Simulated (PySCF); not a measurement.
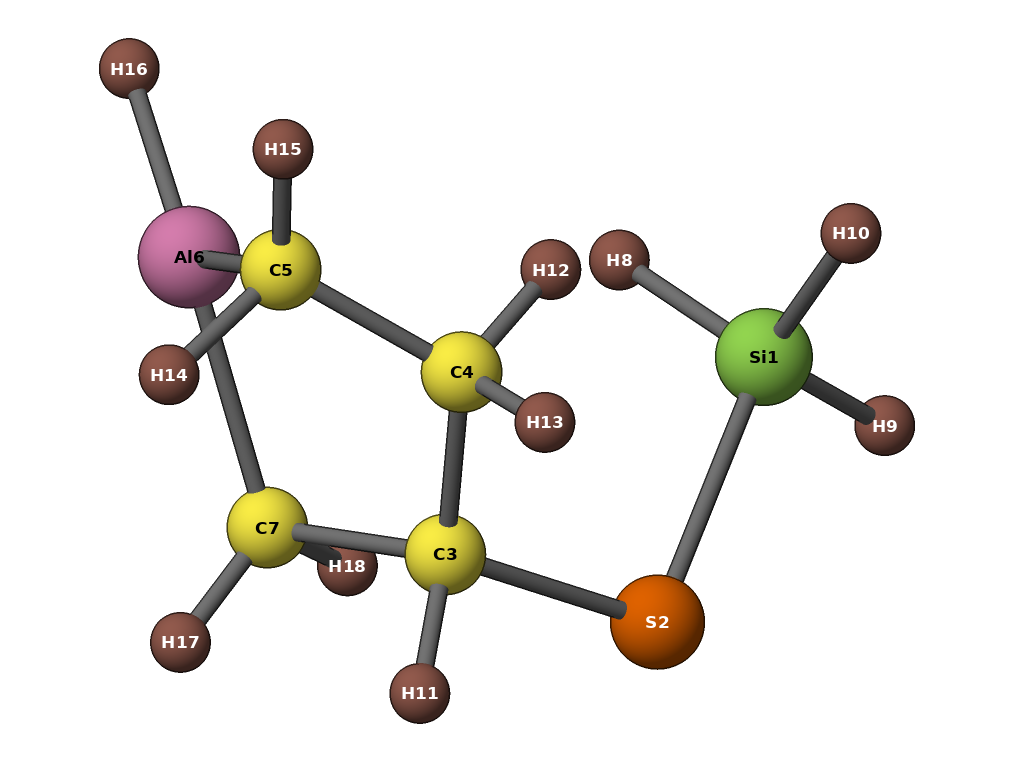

The questions are on isotropic NMR shieldings of the C atoms. Geometry: a frame of a GFN2-xTB molecular-dynamics simulation, not a minimum. Method: GIAO PBE0/pcSseg-1 NMR shielding, non-relativistic, gas phase (PySCF 2.14.0).

List the isotropic NMR shieldings of the C atoms.

```csv
atom,σ (ppm)
C3,133.6
C4,159.8
C5,175.4
C7,152.8
```

Time and hardware: the PBE0/pcSseg-1 NMR shielding run behind this (18 atoms in its input) took 2 min on one thread (processor not recorded).
